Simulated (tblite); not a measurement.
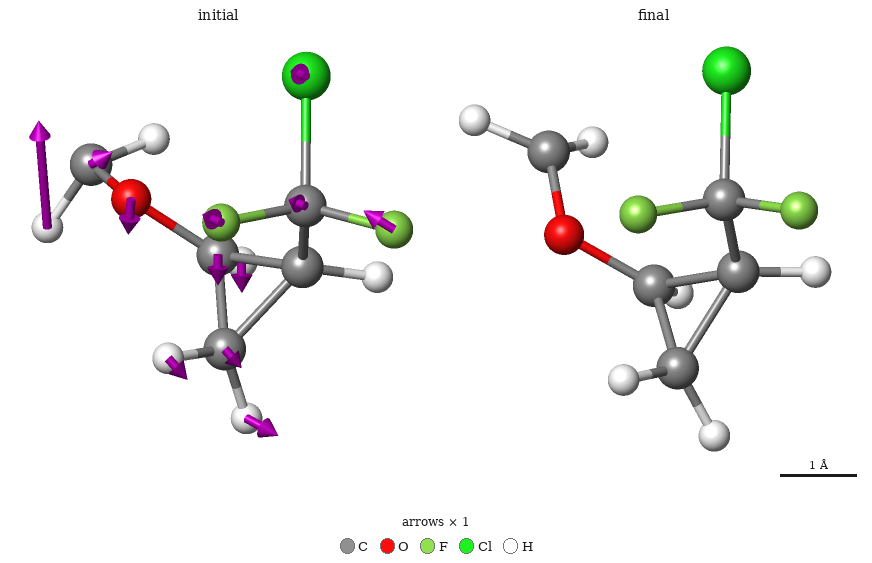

The structure of C$_{5}$H$_{6}$ClF$_{2}$O (multiplicity 2) before (left) and after (right) a relaxation, at one scale. The purple arrows give the displacements, at their true length.

Style: ball-and-stick. Shown from a free direction.

Level of theory: GFN2-xTB geometry optimisation, gas phase (tblite 0.8.0). 

> Describe what moved and what it gained.

An H atom moves most after the best rigid fit: 1.62 Å. Largest moves by element: H 1.62 Å, O 0.53 Å, F 0.48 Å, C 0.42 Å, Cl 0.39 Å. Among the contacts that change: C–H 1.130 → 1.078 Å, C–F 1.390 → 1.339 Å, C–O 1.414 → 1.363 Å, C–C 1.528 → 1.493 Å. Bond angles that change, for instance: C–O–C 107.0° → 117.0°, H–C–H 112.3° → 122.0°, O–C–H 109.7° → 119.3°. Among other motions, torsion angles change about C–O by about 45°. After 98 geometry steps the energy has fallen by 26.3 kcal/mol. The run took 2.2 s on 1 thread of AMD EPYC, with other jobs on the host.
